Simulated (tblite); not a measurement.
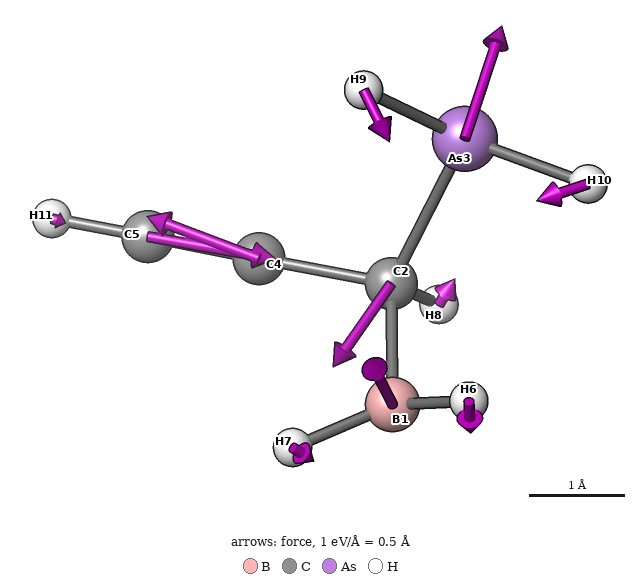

Starting geometry of C3H6AsB with the computed forces as purple arrows. A ball-and-stick model, seen at a tilt.

These are results of tblite 0.8.0, GFN2-xTB geometry optimisation, gas phase, not measurements. 

Question: Is this structure relaxed? If not, where do the atoms go?

Answer: It isn't relaxed: the largest force vector, on C atoms, is 2.84 eV/Å. The final displacements have little in common with the starting forces (cosine between the two patterns 0.28). The atom that moves furthest after the best rigid fit is H7 (0.95 Å). Largest moves by element: H 0.95 Å, B 0.36 Å, C 0.19 Å, As 0.19 Å. Near-neighbour distances that change, for instance: C2–As3 1.955 → 2.045 Å, As3–H10 1.573 → 1.505 Å, As3–H9 1.563 → 1.501 Å, B1–H6 1.205 → 1.173 Å. Bond angles that change, for instance: H9–As3–H10 111.0° → 89.6°, B1–C2–As3 110.5° → 96.8°, C2–As3–H10 108.6° → 96.3°. The energy falls by 127.2 kJ/mol in 68 geometry steps. The run took 0.29 s on 1 thread of Arm Neoverse V1, with other jobs on the host.
